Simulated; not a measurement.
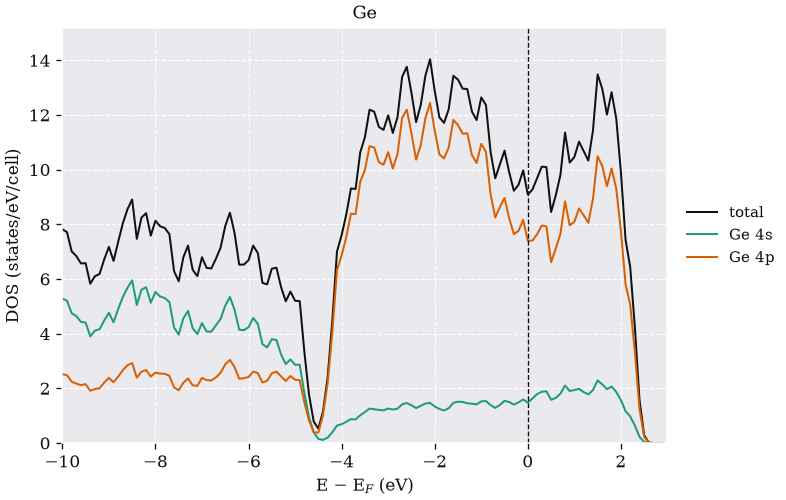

Density of states. Energies are counted from the Fermi level. The partial curves are projected on Löwdin-orthogonalised atomic shells.

Input of the run:

```
crystal:
  lattice:
    - [8.441471, 0.536872, -0.206758]
    - [0.523238, 8.047297, -0.083488]
    - [-0.206533, -0.087941, 7.906929]
  atoms:
    - { symbol: Ge, position: [0.0536297662, 0.3499290282, 0.0224181563] }
    - { symbol: Ge, position: [0.6150746235, 0.2564628485, 0.5985644208] }
    - { symbol: Ge, position: [0.9954802135, 0.0506300396, 0.8659889896] }
    - { symbol: Ge, position: [0.2798798771, 0.6626703848, 0.5945152147] }
    - { symbol: Ge, position: [0.3360550894, 0.0831091484, 0.8648653306] }
    - { symbol: Ge, position: [0.9627067633, 0.592904168, 0.8013391014] }
    - { symbol: Ge, position: [0.8178287155, 0.7754398816, 0.3418088743] }
    - { symbol: Ge, position: [0.6139103604, 0.0329359694, 0.3447103157] }
    - { symbol: Ge, position: [0.378946004, 0.7100629245, 0.9385514393] }
    - { symbol: Ge, position: [0.5026450627, 0.8785237444, 0.6267436026] }
    - { symbol: Ge, position: [0.3348615171, 0.3641838428, 0.4694665536] }
    - { symbol: Ge, position: [0.0114582881, 0.8433717233, 0.5925983874] }
    - { symbol: Ge, position: [0.3697037515, 0.9673674319, 0.1784110056] }
    - { symbol: Ge, position: [0.3344972893, 0.4249847969, 0.1358059395] }
    - { symbol: Ge, position: [0.6537811389, 0.5801766843, 0.6842205658] }
    - { symbol: Ge, position: [0.007717735, 0.8154242161, 0.0961148351] }
    - { symbol: Ge, position: [0.0801101502, 0.0915734372, 0.2452375592] }
    - { symbol: Ge, position: [0.8153133869, 0.475334817, 0.2049769423] }
    - { symbol: Ge, position: [0.6797878865, 0.0767008575, 0.8645677958] }
    - { symbol: Ge, position: [0.6851720301, 0.7426944047, 0.975813456] }
    - { symbol: Ge, position: [0.2623496351, 0.7101062238, 0.2715650568] }
    - { symbol: Ge, position: [0.8705921804, 0.3747550255, 0.5126571261] }
    - { symbol: Ge, position: [0.6172425441, 0.2687266938, 0.1252199133] }
    - { symbol: Ge, position: [0.1298956041, 0.1712764763, 0.5648820271] }
basis:
  ecutwfc: 420
kpoints:
  mp_grid: { grid: [4, 4, 4] }
hamiltonian:
  xc: pbe
scf:
  occupations: { method: gaussian, width: 0.1 }
  n_extra_bands: 12
output:
  forces: true
  stress: true
  eigenvalues: true
  populations: true
  dos:
    method: { smearing: { sigma: 0.1, scheme: gaussian } }
    projected: true
    de: 0.02
```

Launched with:
```bash
dft run input.yaml --threads 2 --pin off --max-ram 5120MiB --backend cpu --events-out ev --progress --plain --runs-dir out
```

Question: What is the density of states at the Fermi level?

Answer: It is a metal. The density of states at the Fermi level is about 9.5 per eV and cell (mean within 0.25 eV), or 0.4 per atom.

Question: What carries the states at the Fermi level?

Answer: By projected weight, the states within 0.3 eV of the Fermi level are Ge 4p (85 %) and Ge 4s (15 %).

The atoms aren't at rest in this cell (largest force 0.4 eV/Å), so the relaxed material can differ.

Run time: the PBE single point behind this (24 atoms in its input) took 2.9 min on 2 threads of AMD EPYC 9R14 (Zen 4), with a peak memory of 2.9 GiB. The host was shared with other jobs. The program was a development build.
